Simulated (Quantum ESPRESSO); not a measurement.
# Hf₂CO₂: electron bands

A single layer of Hf₂CO₂ with a hexagonal cell, 4.6 Å from its lowest to its highest nuclei, with a = 3.270 Å in the plane. The plot shows bands computed with PBE and spin–orbit coupling in Quantum ESPRESSO (a plane-wave cutoff of 1007 eV). Dots are the computed points. Zero is the top of the valence band.

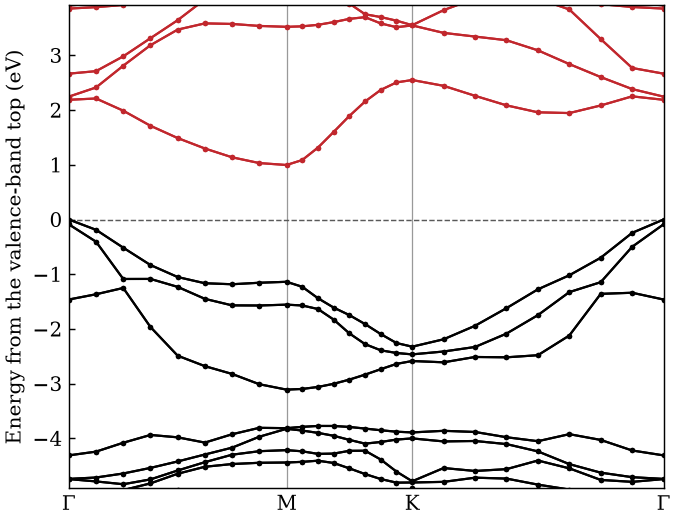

**Where on the path does the valence band peak?** At Γ.

**Where is the bottom of the conduction band?** At M.

**Is the gap on this path direct, and how large is it?** Indirect, 1.00 eV; the smallest vertical gap is 2.14 eV.

Gaps from PBE tend to fall short of measured ones, often by a third or more.

Wall times in the study that this comes from, which may hold more runs than are used here (Quantum ESPRESSO's pw.x, PBE, spin-orbit, Hf2CO2, 5 atoms, cutoff 74 Ry), all on 4 MPI ranks of Intel Xeon 6975P-C (Granite Rapids), shared host:

| run | k-mesh | wall time |
| --- | --- | --- |
| SCF | 12×12×1 | 5.1 min |
| bands at fixed density | – | 93 s |

Each time is that of one step. Some steps read the files of earlier runs, which need not all be listed here.

[This study's Quantum ESPRESSO runs used version 7.5.]
